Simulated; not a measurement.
# Alpha-Ga2Se3 ferroelectric layer bilayer (AB) in a perpendicular field

Wanted: the out-of-plane response of the alpha-Ga2Se3 ferroelectric layer bilayer (AB). A positive field points along +c.

Main program and level: unnamed code; plane-wave DFT, PBE-D4, built-in PAW, in the first sound run; inputs show where later runs differ.

### Step 1. Set-up

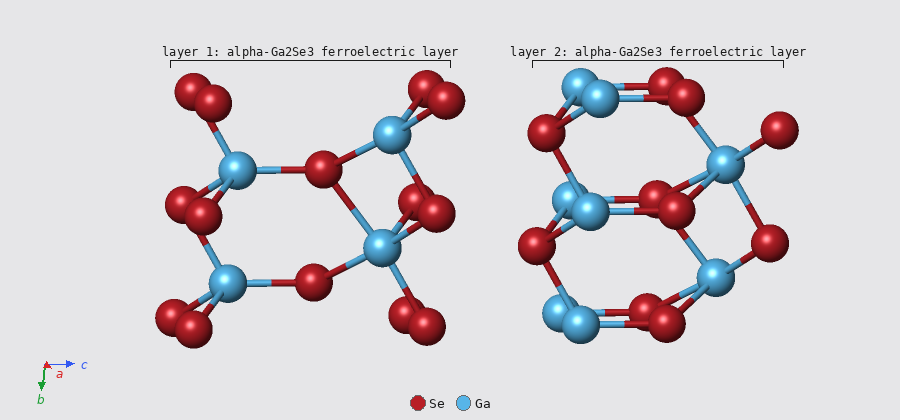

Start, viewed from the side, with the c axis across the page; selenium red, gallium blue. 1×2×1 cells are drawn. Bonds to atoms that aren't drawn are left out. Some periodic images of atoms are drawn too.

The cell holds 10 atoms: 6 Se and 4 Ga. Its edges and angles: a = 3.840 Å, b = 3.840 Å, c = 63.440 Å, α = 90.0°, β = 90.0°, γ = 120.0°. Regions: layer 1: alpha-Ga2Se3 ferroelectric layer, 5 atoms (3 Se and 2 Ga); layer 2: alpha-Ga2Se3 ferroelectric layer, 5 atoms (3 Se and 2 Ga). Vacuum lies along c.

### Step 2. Relaxing the slab

The starting cell is a guess, so the in-plane lattice and the atoms are relaxed first, with the slab cut off from its images along the normal.

Contents of input.yaml:

```yaml
crystal:
  lattice:
    - [3.84, 0.0, 0.0]
    - [-1.92, 3.3255375505, 0.0]
    - [0.0, 0.0, 63.4402968873]
  atoms:
    - { symbol: Se, position: [0.0, 0.0, 0.3720033032] }
    - { symbol: Ga, position: [0.3333333333, 0.6666666667, 0.3915416108] }
    - { symbol: Se, position: [0.3333333333, 0.6666666667, 0.4296877122] }
    - { symbol: Ga, position: [0.6666666667, 0.3333333333, 0.4558640149] }
    - { symbol: Se, position: [0.0, 0.0, 0.4755675796] }
    - { symbol: Se, position: [0.6666666667, 0.3333333333, 0.5244324204] }
    - { symbol: Ga, position: [0.0, 0.0, 0.543970728] }
    - { symbol: Se, position: [0.0, 0.0, 0.5821168294] }
    - { symbol: Ga, position: [0.3333333333, 0.6666666667, 0.608293132] }
    - { symbol: Se, position: [0.6666666667, 0.3333333333, 0.6279966968] }
  periodic: [true, true, false]
kpoints:
  mp_grid: { grid: [12, 12, 1] }
hamiltonian:
  xc: pbe
  dispersion: d4
scf:
  occupations: { method: fermi_dirac, width: 0.05 }
  convergence: { dr2_threshold: 1.0e-09 }
relax:
  f_tol: 0.004
  max_steps: 90
  cell: {}
output:
  write_potential: true
  write_density: true
  volumetric_format: npy
```

Launch:

```bash
$ dft run input.yaml --threads 4 --pin off --max-ram 12288MiB --backend cpu --events-out ev --progress --plain --runs-dir out
```

Numbers of over 12 decimals in the logs are rounded to 6 here.

Log:

```text
Warning: relax.cell: scf.convergence.dr2_threshold = 1e-9 eV is looser than the 1.4523206452e-10 eV advised for a relaxation that steers and ends on the stress (1e-10 eV for each atom of the cell: 10, times the square of relax.cell.stress_2d_tol = 0.05 N/m over 26.2 Å (the atoms' height at the walk's start and 5 Å past either face), 1.905e-2 GPa, over a crystal's default 0.05). What an SCF threshold leaves in a stress goes as its square root, and in the free energy as the threshold itself, and one threshold admits the most on a small cell: [figures from the program's tests cut] Set scf.convergence.dr2_threshold to 1.4523206452e-10 eV or tighter. [rest of the remark cut]
Engine: dft, x86_64-unknown-linux-gnu
Pseudopotentials: kind: paw
Pseudopotential: Se, paw, valence charge 16, recommended cutoff 420 eV (normal), Se.paw
Pseudopotential: Ga, paw, valence charge 13, recommended cutoff 420 eV (normal), Ga.paw
Functional definition: PBE
  parameter kappa = 0.804
  parameter beta = 0.066725
  exchange = pbe_x(kappa = kappa, mu = beta*pi^2/3)
  correlation = pbe_c(beta = beta)
Crystal: 10 atoms, lattice volume = 810.137 Å³
Basis set: ecut = 420 eV, 15765 PW (Γ), exchange–correlation on 54×54×864 points (8 copies of the dense FFT grid, shifted against one another)
Bands: 89, of which v1, the nominal top of the filled ones, is band 74 counted from 1 (73 counted from 0)
Symmetry: 6 space group operations
Space group: P3m1 (ITA 156), of the structure as read, at distance tolerance 9.3e-5 Å
k-points: 19 of 144 (time reversal used)
Non-local potential: Se, projectors of the file, l = 0: 2, l = 1: 2, l = 2: 3, l = 3: 1
Non-local potential: Ga, projectors of the file, l = 0: 2, l = 1: 2, l = 2: 3, l = 3: 1
PAW form: soft (Blöchl's): semilocal exchange-correlation on the pseudo side does not see the compensation charge
PAW one-centre angular grid: Se, 590 points (default); XC on 64 Gauss nodes
PAW one-centre angular grid: Ga, 590 points (default); XC on 64 Gauss nodes
Initial density: superposition of atomic densities (neutral atoms: chi_scale 0, normalization atom), corrected by the library's trained network
Initial wavefunctions: pseudopotential atomic-orbital guess
Functional: x = pbe(κ = 0.804, μ = 0.219515), c = pbe(β = 0.066725)
SCF iter   1: F=—  HF=-47955.049987 eV  |F-HF|=—  |Δ(HF+E_count)|=         —  Δρ=1.40e-3  dr2=6.00e-1  ethr=1.77e-3  ⟨swp⟩=9.3  Hψ=7451  notcnv=0  defer=73
preconditioner: auto → Resta (q_TF=auto, 2.055 Å⁻¹)  ε∞=1.8  [insulator: Δε(μ)=0.741 eV  Ē_g=13.983 eV  σ=0.050 eV  W_gap=1.00  n_scr=142 (ndim 8)  ℏωp=12.2 eV  f_vac=0.692  D(μ)=0.00/eV (n_scr^D=0)  ε∞_Penn≈1.8  vacuum switching on, ρ_ref=1.4e-2 e/Å³]
SCF iter   2: F=—  HF=-47957.413090 eV  |F-HF|=—  |Δ(HF+E_count)|=    2.36e0  Δρ=2.27e-2  dr2=5.30e2  ethr=4.05e-4  ⟨swp⟩=4.2  Hψ=3001  notcnv=0  defer=142  recentre
preconditioner: auto → LDOS  [metal: Δε(μ)=0.054 eV  Ē_g=13.536 eV  σ=0.050 eV  W_gap=0.25  n_scr=142 (ndim 8)  ℏωp=12.2 eV  f_vac=0.692  D(μ)=5.45/eV (n_scr^D=22)  β→1.0]
SCF iter   3: F=—  HF=-47955.029492 eV  |F-HF|=—  |Δ(HF+E_count)|=    2.38e0  Δρ=9.90e-4  dr2=4.64e-1  ethr=4.05e-4  ⟨swp⟩=3.9  Hψ=2574  notcnv=0  defer=124
SCF iter   4: F=—  HF=-47955.017081 eV  |F-HF|=—  |Δ(HF+E_count)|=   1.24e-2  Δρ=7.21e-4  dr2=3.12e-1  ethr=3.13e-4  ⟨swp⟩=1.8  Hψ=2089  notcnv=0  defer=118
SCF iter   5: F=—  HF=-47955.009830 eV  |F-HF|=—  |Δ(HF+E_count)|=   7.25e-3  Δρ=5.87e-4  dr2=2.42e-1  ethr=2.11e-4  ⟨swp⟩=2.1  Hψ=1995  notcnv=0  defer=118
SCF iter   6: F=—  HF=-47955.005271 eV  |F-HF|=—  |Δ(HF+E_count)|=   4.56e-3  Δρ=4.77e-4  dr2=1.94e-1  ethr=1.63e-4  ⟨swp⟩=1.5  Hψ=1591  notcnv=0  defer=118
SCF iter   7: F=—  HF=-47955.001974 eV  |F-HF|=—  |Δ(HF+E_count)|=   3.30e-3  Δρ=4.03e-4  dr2=1.58e-1  ethr=1.31e-4  ⟨swp⟩=1.1  Hψ=1723  notcnv=0  defer=127
SCF iter   8: F=—  HF=-47954.998637 eV  |F-HF|=—  |Δ(HF+E_count)|=   3.34e-3  Δρ=3.67e-4  dr2=1.32e-1  ethr=1.06e-4  ⟨swp⟩=1.1  Hψ=1676  notcnv=0  defer=136
SCF iter   9: F=—  HF=-47954.996110 eV  |F-HF|=—  |Δ(HF+E_count)|=   2.53e-3  Δρ=3.32e-4  dr2=1.13e-1  ethr=8.93e-5  ⟨swp⟩=1.1  Hψ=1678  notcnv=0  defer=144
SCF iter  10: F=—  HF=-47954.993807 eV  |F-HF|=—  |Δ(HF+E_count)|=   2.30e-3  Δρ=3.16e-4  dr2=8.81e-2  ethr=7.61e-5  ⟨swp⟩=1.1  Hψ=1560  notcnv=0  defer=144
SCF iter  11: F=—  HF=-47954.986875 eV  |F-HF|=—  |Δ(HF+E_count)|=   6.93e-3  Δρ=4.13e-4  dr2=2.35e-2  ethr=5.95e-5  ⟨swp⟩=2.1  Hψ=1732  notcnv=0  defer=144
SCF iter  12: F=—  HF=-47954.983819 eV  |F-HF|=—  |Δ(HF+E_count)|=   3.06e-3  Δρ=2.13e-4  dr2=5.45e-3  ethr=1.59e-5  ⟨swp⟩=2.3  Hψ=2200  notcnv=0  defer=149
SCF iter  13: F=—  HF=-47954.983411 eV  |F-HF|=—  |Δ(HF+E_count)|=   4.09e-4  Δρ=1.01e-4  dr2=2.68e-4  ethr=3.68e-6  ⟨swp⟩=2.3  Hψ=1748  notcnv=0  defer=149
SCF iter  14: F=—  HF=-47954.983426 eV  |F-HF|=—  |Δ(HF+E_count)|=   1.53e-5  Δρ=8.88e-5  dr2=2.90e-4  ethr=1.81e-7  ⟨swp⟩=2.7  Hψ=2589  notcnv=0  defer=149
SCF iter  15: F=—  HF=-47954.983406 eV  |F-HF|=—  |Δ(HF+E_count)|=   2.06e-5  Δρ=5.04e-5  dr2=1.23e-4  ethr=1.81e-7  ⟨swp⟩=2.1  Hψ=1783  notcnv=0  defer=149
SCF iter  16: F=—  HF=-47954.983400 eV  |F-HF|=—  |Δ(HF+E_count)|=   5.81e-6  Δρ=2.55e-5  dr2=4.11e-5  ethr=8.34e-8  ⟨swp⟩=2.5  Hψ=1862  notcnv=0  defer=149
SCF iter  17: F=—  HF=-47954.983442 eV  |F-HF|=—  |Δ(HF+E_count)|=   4.22e-5  Δρ=6.37e-6  dr2=1.03e-5  ethr=2.77e-8  ⟨swp⟩=2.7  Hψ=1940  notcnv=0  defer=149
SCF iter  18: F=—  HF=-47954.983585 eV  |F-HF|=—  |Δ(HF+E_count)|=   1.43e-4  Δρ=2.66e-6  dr2=1.41e-7  ethr=6.99e-9  ⟨swp⟩=2.3  Hψ=2021  notcnv=0  defer=149
SCF iter  19: F=—  HF=-47954.983585 eV  |F-HF|=—  |Δ(HF+E_count)|=   6.48e-8  Δρ=1.27e-6  dr2=4.80e-8  ethr=9.52e-11  ⟨swp⟩=3.0  Hψ=2593  notcnv=0  defer=149
SCF iter  20: F=—  HF=-47954.983585 eV  |F-HF|=—  |Δ(HF+E_count)|=   9.92e-9  Δρ=5.26e-7  dr2=1.35e-9  ethr=3.24e-11  ⟨swp⟩=2.1  Hψ=2009  notcnv=0  defer=149
SCF iter  21: F=-47954.983585 eV  HF=-47954.983585 eV  |F-HF|=2.66e-9  |Δ(HF+E_count)|=   7.45e-9  Δρ=2.14e-7  dr2=5.80e-10  ethr=1.00e-12  ⟨swp⟩=9.5  Hψ=10986  notcnv=0
SCF 1 converged in 21 iterations: F = -47954.983585 eV  dr2 = 5.80e-10
  greatest PAW one-centre occupation: 1.000 electrons in one spin orbital (limit 2), on the Se atom at site 4 (counted from 0), in its partial waves of l = 2
relax step   1: F+E_penalty+E_count = -47954.98358548 eV  Δ(F+E_penalty+E_count) = +0.000e0 eV  max|allowed force component| = 8.096e-1 eV/Å  Δτ_max = 0.0000 Å  P = -5.864 N/m  Ω = 810.137 Å³  fix = [c, alpha, beta]  reactions: c +0.000 N/m  (21 SCF iters, accepted)
Crystal: 10 atoms, lattice volume = 795.014 Å³
[...]
SCF iter  10: F=—  HF=-47955.238388 eV  |F-HF|=—  |Δ(HF+E_count)|=   8.71e-8  Δρ=8.38e-7  dr2=9.56e-9  ethr=8.67e-11  ⟨swp⟩=3.0  Hψ=2759  notcnv=0  defer=150
SCF iter  11: F=—  HF=-47955.238388 eV  |F-HF|=—  |Δ(HF+E_count)|=   2.71e-8  Δρ=3.62e-7  dr2=2.96e-9  ethr=6.46e-12  ⟨swp⟩=3.0  Hψ=3355  notcnv=0  defer=150
SCF iter  12: F=-47955.238388 eV  HF=-47955.238388 eV  |F-HF|=2.55e-9  |Δ(HF+E_count)|=   7.06e-9  Δρ=1.33e-7  dr2=3.33e-10  ethr=1.00e-12  ⟨swp⟩=10.2  Hψ=11496  notcnv=0
SCF 3 converged in 12 iterations: F = -47955.238388 eV  dr2 = 3.33e-10
relax step   3: F+E_penalty+E_count = -47955.23838811 eV  Δ(F+E_penalty+E_count) = -4.603e-2 eV  max|allowed force component| = 1.719e-1 eV/Å  Δτ_max = 0.1947 Å  P = +0.087 N/m  Ω = 784.197 Å³  energy of the carried Pulay correction = +1.306e-3 eV  fix = [c, alpha, beta]  reactions: c +0.000 N/m  (12 SCF iters, accepted)
[...]
relax step   4: F+E_penalty+E_count = -47955.24165603 eV  Δ(F+E_penalty+E_count) = -3.268e-3 eV  max|allowed force component| = 8.528e-2 eV/Å  Δτ_max = 0.0324 Å  P = -0.109 N/m  Ω = 785.669 Å³  energy of the carried Pulay correction = +1.231e-3 eV  fix = [c, alpha, beta]  reactions: c -0.000 N/m  (10 SCF iters, accepted)
[...]
relax step   5: F+E_penalty+E_count = -47955.24250844 eV  Δ(F+E_penalty+E_count) = -8.524e-4 eV  max|allowed force component| = 1.458e-2 eV/Å  Δτ_max = 0.0138 Å  P = +0.005 N/m  Ω = 785.059 Å³  energy of the carried Pulay correction = +1.262e-3 eV  fix = [c, alpha, beta]  reactions: c +0.000 N/m  (10 SCF iters, accepted)
[...]
relax step   6: F+E_penalty+E_count = -47955.24253097 eV  Δ(F+E_penalty+E_count) = -2.252e-5 eV  max|allowed force component| = 8.741e-4 eV/Å  Δτ_max = 0.0017 Å  P = +0.006 N/m  Ω = 785.038 Å³  energy of the carried Pulay correction = +1.263e-3 eV  fix = [c, alpha, beta]  reactions: c +0.000 N/m  (7 SCF iters, accepted)
Initial wavefunctions: pseudopotential atomic-orbital guess (no wavefunctions were taken with the density)
iter 1 solved again at ethr=2.70e-7 eV; its pass at ethr=3.10e-3 eV (dr2=4.00e-4 eV) is discarded
SCF iter   1: F=—  HF=-47955.241003 eV  |F-HF|=—  |Δ(HF+E_count)|=         —  Δρ=1.66e-5  dr2=6.64e-7  ethr=2.70e-7  ⟨swp⟩=5.3  Hψ=14501  notcnv=0
preconditioner: auto → LDOS  [insulator: Δε(μ)=0.186 eV  Ē_g=14.156 eV  σ=0.050 eV  W_gap=0.70  n_scr=130 (ndim 8)  ℏωp=12.4 eV  f_vac=0.699  D(μ)=0.41/eV (n_scr^D=6)  ε∞_Penn≈1.8  β→1.0]
SCF iter   2: F=—  HF=-47955.241177 eV  |F-HF|=—  |Δ(HF+E_count)|=   1.74e-4  Δρ=1.64e-5  dr2=1.04e-6  ethr=4.49e-10  ⟨swp⟩=4.2  Hψ=5142  notcnv=0
SCF iter   3: F=—  HF=-47955.241176 eV  |F-HF|=—  |Δ(HF+E_count)|=   1.29e-6  Δρ=6.40e-6  dr2=2.83e-7  ethr=4.49e-10  ⟨swp⟩=2.9  Hψ=3230  notcnv=0
SCF iter   4: F=—  HF=-47955.241176 eV  |F-HF|=—  |Δ(HF+E_count)|=   2.82e-7  Δρ=1.50e-6  dr2=4.22e-8  ethr=1.91e-10  ⟨swp⟩=3.0  Hψ=3165  notcnv=0
SCF iter   5: F=—  HF=-47955.241176 eV  |F-HF|=—  |Δ(HF+E_count)|=   1.72e-8  Δρ=4.08e-7  dr2=1.25e-8  ethr=2.85e-11  ⟨swp⟩=2.5  Hψ=2884  notcnv=0
SCF iter   6: F=-47955.241176 eV  HF=-47955.241176 eV  |F-HF|=1.37e-9  |Δ(HF+E_count)|=  9.46e-11  Δρ=1.42e-7  dr2=3.05e-10  ethr=1.00e-12  ⟨swp⟩=13.9  Hψ=14244  notcnv=0
SCF 7 converged in 6 iterations: F = -47955.241176 eV  dr2 = 3.05e-10
relax step   7: F+E_penalty+E_count = -47955.24117554 eV  Δ(F+E_penalty+E_count) = +1.355e-3 eV  max|allowed force component| = 8.727e-4 eV/Å  Δτ_max = 0.0000 Å  P = +0.012 N/m  Ω = 785.038 Å³  fix = [c, alpha, beta]  reactions: c +0.000 N/m  stress off target by 1.17e-2 N/m on what of the cell is left free  SCF on the basis re-selected at this cell (its energy is not comparable with the rows above)  (6 SCF iters)
basis re-selected at this cell: Δ(F+E_penalty+E_count) = +1.355e-3 eV, ΔP = +0.005 N/m vs the last step (what re-selecting the basis moved, of the pressure what is left beyond the Pulay correction that the steps carried, after the strain that the cell walked since its last selection, with what the two solves' SCF thresholds leave and, on support functions, any second-order correction that the steps lacked; it is no m [...]
WARN: The output density's exchange-correlation potential varies sharply where the density is thin. Do not read a vacuum level from v_tot or v_xc, or from such a field of the output density. On a cell that repeats whose density bears no net charge and no dipole along the vacuum's axis use v_es (v_loc + v_h of the components); under efield.dipole_correction with no amplitude use v_es + v_field, which holds any externa [...]
SCF converged after 6 iterations
Free energy (F): -47955.241176 eV
Harris-Foulkes:  -47955.241176 eV  (|F-HF|=1.37e-9)
Internal energy: -47955.237040 eV  (E = F + TS)
E sigma→0 (E₀):  -47955.239108 eV
Entropy (-TS):   -0.004135 eV (-0.414 meV/atom)
Fermi energy:    -4.849330 eV
--- Per-component energies (eV) ---
  E_band       = -4489.777628
  E_kinetic    = 1174.184345
  E_local      = -1585671.473633  (includes V_loc(G=0)·N_el)
  E_nonlocal   = -1868.259589
  E_hartree    = 791520.530794
  E_xc         = -899.640976
  E_vxc        = -818.719422  (∫ρ·V_xc dr)
  E_paw        = -19432.051596  (= ΣΔE_a)
  E_vpaw       = -346.555520  (= ΣTr[D̂ρ^β])
  E_aug_tail   = -0.004051  (compensation charges beyond the density's cutoff)
  E_ewald      = 767225.192707
  E_disp       = -3.715042  (pairwise vdW)
  E_smearing   = -0.004135  (= −TS)
  E_closure    = -0.000000  (closes the sum)
  Σ components = -47955.241176   (vs F -47955.241176, Δ=0.00e0)
--- Forces (eV/Å), atoms counted from 1 ---
  atom   1  Se     0.00000000    -0.00000000     0.00029411
  atom   2  Ga     0.00000000     0.00000000     0.00047371
  atom   3  Se     0.00000000    -0.00000000    -0.00035410
  atom   4  Ga    -0.00000000     0.00000000     0.00087257
  atom   5  Se     0.00000000     0.00000000    -0.00061706
  atom   6  Se     0.00000000    -0.00000000    -0.00042439
  atom   7  Ga     0.00000000     0.00000000    -0.00000128
  atom   8  Se     0.00000000    -0.00000000    -0.00040637
  atom   9  Ga     0.00000000     0.00000000     0.00079510
  atom  10  Se     0.00000000     0.00000000    -0.00063346
  max |Σ_I F_I| component: 1.18e-6 eV/Å
--- 2D stress c σ (N/m, compression-positive) ---
        0.011697       0.000000       0.000000
        0.000000       0.011697       0.000000
        0.000000       0.000000       0.000000
  P = ½ c Tr σ = 0.0117 N/m
--- Band table (eV; the first three rows and the last of 19) ---
  k-point 0: bands = [... 70 lower, -5.3083, -5.3083, -5.1772, -5.1772, -4.7866, -4.0176, -3.2946, -2.8770, ... 11 higher]
  k-point 1: bands = [... 70 lower, -5.9314, -5.6189, -5.3998, -5.0167, -4.3308, -3.5315, -3.0369, -2.4647, ... 11 higher]
  k-point 2: bands = [... 70 lower, -6.0566, -5.9094, -5.8971, -4.9726, -3.8466, -3.1220, -2.8961, -2.2199, ... 11 higher]
  k-point 18: bands = [... 70 lower, -7.4765, -7.0753, -6.4658, -5.5377, -3.9042, -3.4131, -3.0049, -2.4089, ... 11 higher]
  the weakly bound empty levels are not read free of the cell's end (no_gap_told)
--- Relaxed structure (6 steps of the walk, 6 accepted, 1 SCFs on fresh bases) ---
  F+E_penalty+E_count = -47955.24117554 eV   max|allowed force component| = 8.727e-4 eV/Å   (the final SCF, on the basis selected at the relaxed cell)
  cell:  # Å, volume = 785.0382 Å³
    - [3.780049, 0.0, 0]
    - [-1.890025, 3.273619, 0]
    - [0, 0, 63.4402968873]
  atoms:
    - { symbol: Se, position: [0, 0, 0.376409] }
    - { symbol: Ga, position: [0.333333, 0.666667, 0.394619] }
    - { symbol: Se, position: [0.333333, 0.666667, 0.431482] }
    - { symbol: Ga, position: [0.666667, 0.333333, 0.456407] }
    - { symbol: Se, position: [0, 0, 0.476216] }
    - { symbol: Se, position: [0.666667, 0.333333, 0.524691] }
    - { symbol: Ga, position: [0, 0, 0.542798] }
    - { symbol: Se, position: [0, 0, 0.579686] }
    - { symbol: Ga, position: [0.333333, 0.666667, 0.604655] }
    - { symbol: Se, position: [0.666667, 0.333333, 0.624510] }
```

Wall time 3.4 min (4 threads of Intel Xeon Platinum 8488C (Sapphire Rapids), shared host); peak memory 2.4 GiB; 14 min of CPU time.

Relaxation path:

```tsv
step	energy less that of the first step (eV)	largest force component (eV/Å)	volume (Å³)
1	0.0000	0.8096	810.14
2	-0.2088	0.4310	795.01
3	-0.2548	0.1719	784.20
4	-0.2581	0.0853	785.67
5	-0.2589	0.0146	785.06
6	-0.2589	0.0009	785.04
7*	-0.2576	0.0009	785.04
```

Relaxation steps marked * repeat the geometry before them on a plane-wave basis chosen anew for their cell, so energy and pressure can jump there.

Forces are held to the 6 operations that the run works with; a distortion that breaks them can't arise in this run.

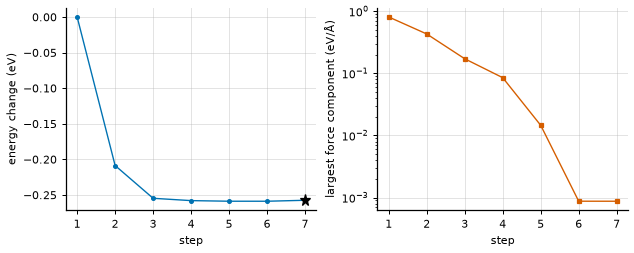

Energy and largest force along the relaxation. Stars mark steps on a basis chosen anew.

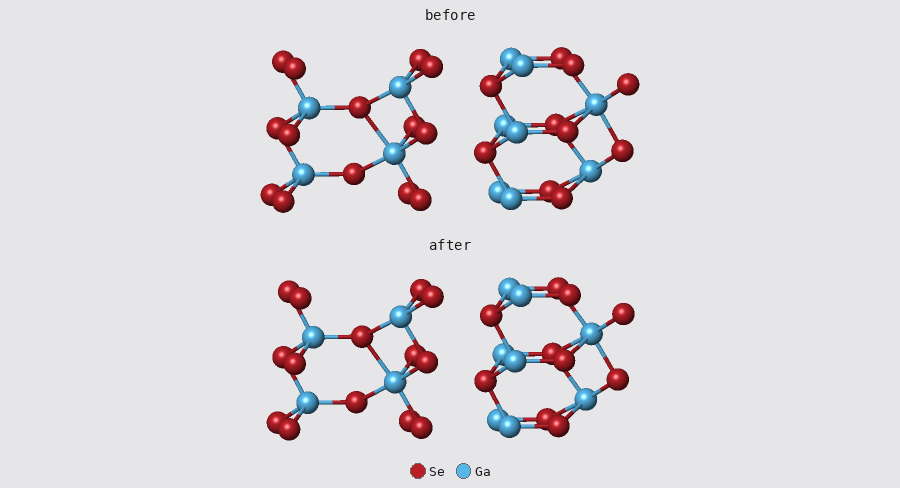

The structure before and after the relaxation, drawn at the same scale. Bonds to atoms that aren't drawn are left out.

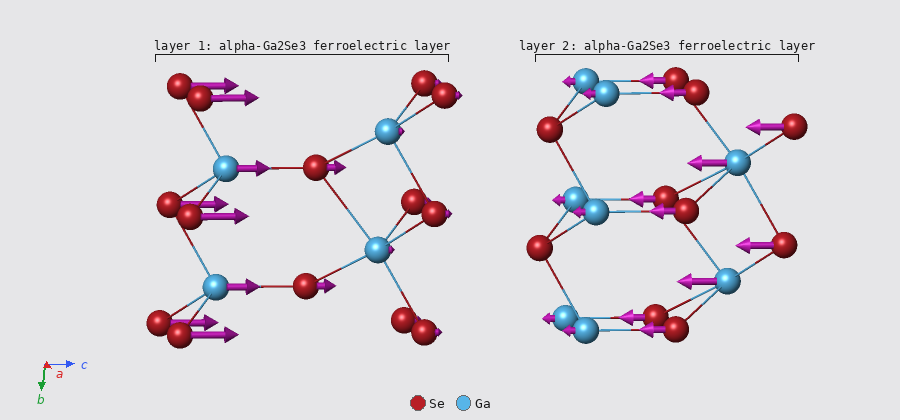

Displacements in the relaxation, exaggerated, measured against the changing cell; the longest in the cell stands for 0.28 Å. Bonds to atoms that aren't drawn are left out. 1×2×1 cells are drawn. Some periodic images of atoms are drawn too.

```tsv
cell as run	before	after	change
a (Å)	3.840	3.780	-1.6 %
b (Å)	3.840	3.780	-1.6 %
```

The atoms that moved most (Å, along periodic axes as changes of fractional coordinates times the final cell, across vacuum about the mean position):

```tsv
atom	dx	dy	dz	length
Se1	0.000	0.000	0.279	0.279
Ga9	0.000	0.000	-0.231	0.231
Se10	0.000	0.000	-0.221	0.221
Ga2	0.000	0.000	0.195	0.195
Se8	0.000	0.000	-0.154	0.154
Se3	0.000	0.000	0.114	0.114
Ga7	0.000	0.000	-0.074	0.074
Se5	0.000	0.000	0.041	0.041
```

Numbers from this step:

```
energy at zero smearing : -47955.2391 eV
```

The lattice constant a goes from 3.840 to 3.780 Å.

(Continued in part 2 of 4.)

[Logs are printed without paths, hosts, clocks, repeated set-up lines and the standing remarks that a program may print on its own settings, such as how far it seeks lower states.]

[Hosts, paths, dates, database ids (printed as entryN), source tags and the programs' standing remarks are cut or masked in the printed files.]

[Maps of the electrostatic potential energy from the program leave out the sawtooth potential of an applied field or a dipole correction, so their vacuum need not be flat; planar profiles and work functions include it.]
